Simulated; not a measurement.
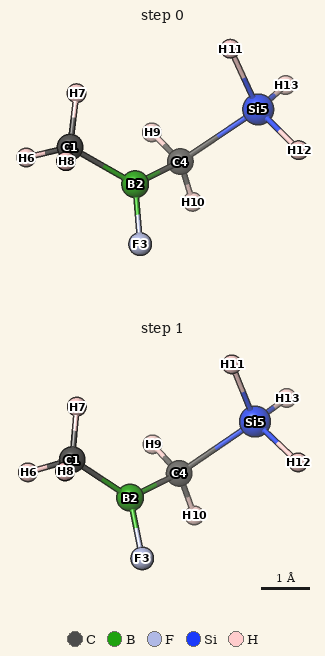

The structure of C2H8BFSi before (top) and after (bottom) a relaxation, at one scale.

The picture is a ball-and-stick view, seen at a tilt.

Computed with an electronic-structure code, RKS B3LYP5/6-31G.

Input
```yaml
crystal:
  periodic: [false, false, false]
  atoms:
    - {symbol: C, position_ang: [1.207471, -0.849791, 1.639084]}
    - {symbol: B, position_ang: [0.799723, -0.670176, -0.000614]}
    - {symbol: F, position_ang: [1.522164, -1.281775, -0.852868]}
    - {symbol: C, position_ang: [-0.709040, -0.294246, -0.674611]}
    - {symbol: Si, position_ang: [-0.938024, 1.700052, -1.015308]}
    - {symbol: H, position_ang: [0.816528, -1.894284, 2.000202]}
    - {symbol: H, position_ang: [0.328360, -0.240922, 2.187413]}
    - {symbol: H, position_ang: [2.286269, -0.643819, 1.747771]}
    - {symbol: H, position_ang: [-1.631756, -0.673356, -0.032327]}
    - {symbol: H, position_ang: [-0.804661, -0.841892, -1.524222]}
    - {symbol: H, position_ang: [-0.688685, 2.428227, 0.427697]}
    - {symbol: H, position_ang: [0.097005, 2.119052, -1.987570]}
    - {symbol: H, position_ang: [-2.378449, 1.863372, -1.389197]}
basis:
  gaussian: {orbitals: 6-31G, point_charges: [{charge: 2.00, position_ang: [5.120, 0.038, -0.972]}]}
hamiltonian: {xc: {name: B3LYP5}}
relax: {f_tol: 0.001, max_steps: 2}
output: {forces: true}
```

Run as
```bash
dft run in.yaml --threads 4 --pin off --events-out ev --progress --plain --max-ram 10444MiB
```

Summarise the run.

Answer. The relaxation stopped without meeting its thresholds, so the last structure isn't shown to be converged. The input was poor on purpose: steps. The largest move after the best rigid fit is that of B2, 0.20 Å. Largest moves by element: B 0.20 Å, F 0.12 Å, H 0.09 Å, C 0.08 Å, Si 0.07 Å. Near-neighbour distances that change, for instance: B2–F3 1.274 → 1.378 Å, Si5–H11 1.635 → 1.545 Å, B2–C4 1.695 → 1.617 Å, C1–B2 1.699 → 1.637 Å. Bond angles that change, for instance: H7–C1–H8 125.1° → 115.9°, B2–C1–H8 108.1° → 116.2°, H6–C1–H8 117.5° → 110.3°. Over 1 geometry step the energy falls by 181.2 kJ/mol. Largest force component: 6.8 eV/Å at the start, 2.3 eV/Å at the end. The run took 1.3 s on 4 threads of Intel Xeon 6975P-C (shared host).

Limits of the set-up: the basis has no polarisation functions, which atoms past neon need.
